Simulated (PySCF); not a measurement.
# C₅H₉BClN: what the fields show

| atom | x (Å) | y (Å) | z (Å) |
| --- | --- | --- | --- |
| C | -2.5968 | 0.9238 | -0.0764 |
| N | -1.2591 | 0.3831 | -0.0319 |
| B | -0.8577 | -0.9149 | -0.2592 |
| C | 0.6708 | -1.2703 | -0.1256 |
| C | 1.4358 | -0.8610 | 1.1356 |
| C | 1.6812 | -0.2003 | -0.1414 |
| C | 2.2948 | 0.7324 | -0.8177 |
| Cl | 3.4518 | 1.8081 | -0.0756 |
| H | -2.8599 | 1.3906 | 0.8771 |
| H | -2.6858 | 1.6787 | -0.8629 |
| H | -3.3022 | 0.1215 | -0.2804 |
| H | -0.5693 | 1.0934 | 0.1761 |
| H | -1.6542 | -1.7313 | -0.5268 |
| H | 0.9941 | -2.2105 | -0.5606 |
| H | 0.9008 | -0.3209 | 1.9047 |
| H | 2.1909 | -1.5296 | 1.5255 |
| H | 2.1579 | 0.9190 | -1.8704 |

Geometry: GFN2-xTB.

Method: PySCF 2.14.0, PBE0/pcSseg-1, SCF density, gas phase, non-relativistic.

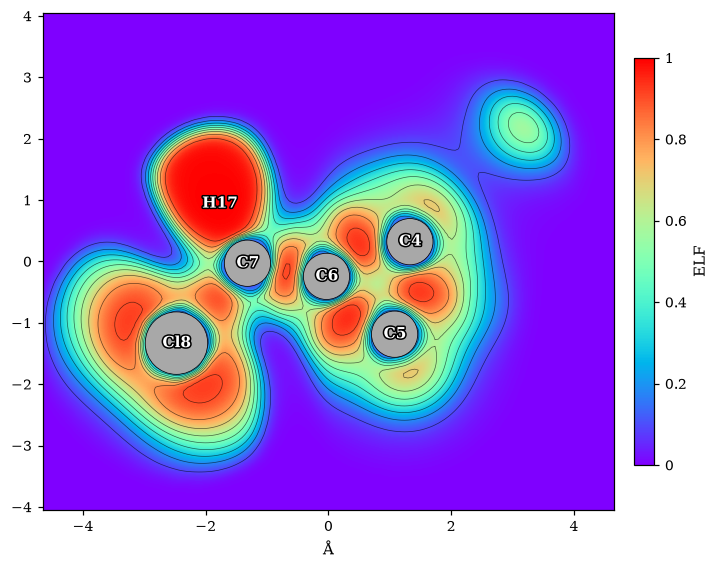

Figure 1. Electron localisation function on the plane of atoms C4, C6 and C7. Grey discs cover the atomic cores.

What do the fields say about this system?

The section cuts through C, Cl and H sites. C–C (1.31 Å): the ELF peaks at about 0.90 between the atoms: a short, multiple covalent bond. C–Cl (1.75 Å): the ELF peaks at about 0.90 between the atoms: a shared electron pair. C–C (1.46 Å): the ELF peaks at about 0.90 between the atoms (localised, covalent bonding). The ELF also peaks beside Cl8, away from the bonds: lone-pair regions.

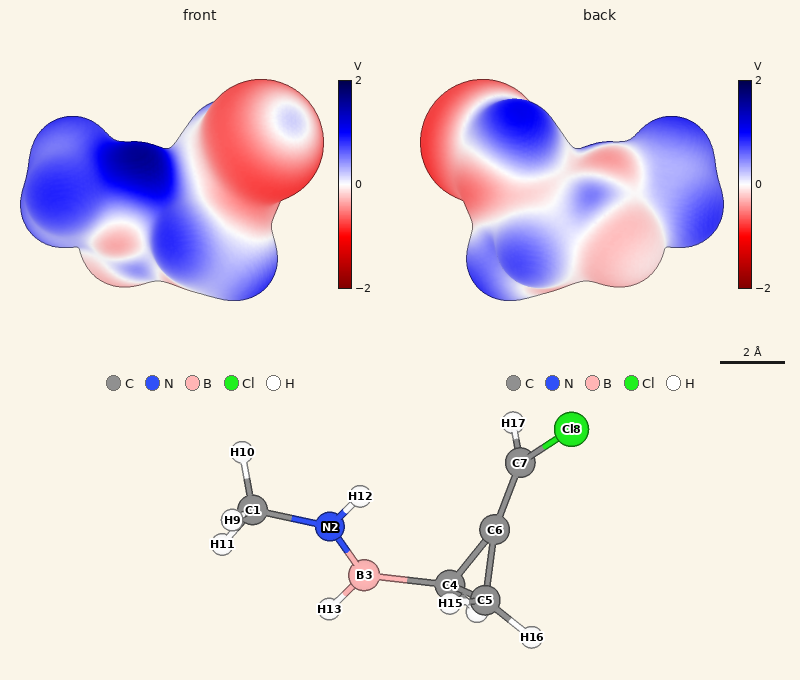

Figure 2. The molecular electrostatic potential painted on the density surface at 0.002 e/bohr³, seen from the front and from behind; the colour scale runs from red (negative) to blue (positive). The bare structure is drawn below in the same view.

Where is the surface potential most negative and most positive?

The most negative region (about −0.8 V) lies over Cl8, the most positive (about +1.6 V) over H12. Cl8 shows a σ-hole: about +0.2 V at the tip opposite its bond, against about −0.7 V on its flanks.

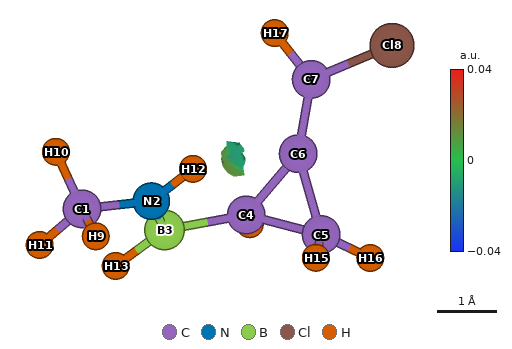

Figure 3. Non-covalent interaction (NCI) plot: the surface where the reduced density gradient is 0.4, for densities under 0.05 a.u., coloured by sign(λ₂)ρ; seen at a tilt.

Which non-covalent interactions does the plot reveal?

Near H12, C6 and N2: mostly steric crowding (olive to red).

Timing: the PBE0/pcSseg-1 NMR shielding run behind this (17 atoms in its input) needed 35 s of wall time on one thread of Arm Neoverse V1, with a peak memory of 0.88 GiB. The host was shared with other jobs, which can slow a run.
